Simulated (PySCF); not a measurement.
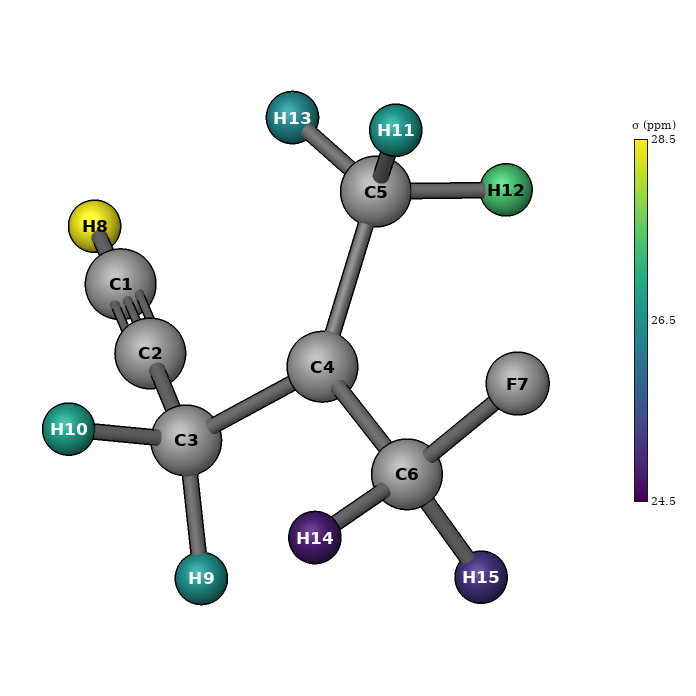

Atoms are coloured by their isotropic NMR shieldings (H only, the others grey). Charge +1, singlet. Geometry: an end point of a reaction path computed with GFN2-xTB. Level of theory: GIAO PBE0/pcSseg-1 NMR shielding, non-relativistic, gas phase (PySCF 2.14.0).

Give the isotropic NMR shieldings of the H atoms atom by atom.

| atom | σ (ppm) |
| --- | --- |
| H8 | 28.39 |
| H9 | 26.52 |
| H10 | 26.76 |
| H11 | 26.60 |
| H12 | 27.32 |
| H13 | 26.39 |
| H14 | 24.83 |
| H15 | 25.09 |

Timing: the PBE0/pcSseg-1 NMR shielding run behind this (15 atoms in its input) needed 18 s (wall time) on one thread of Intel Xeon Platinum 8488C, with a peak memory of 0.73 GiB. The host was shared with other jobs.
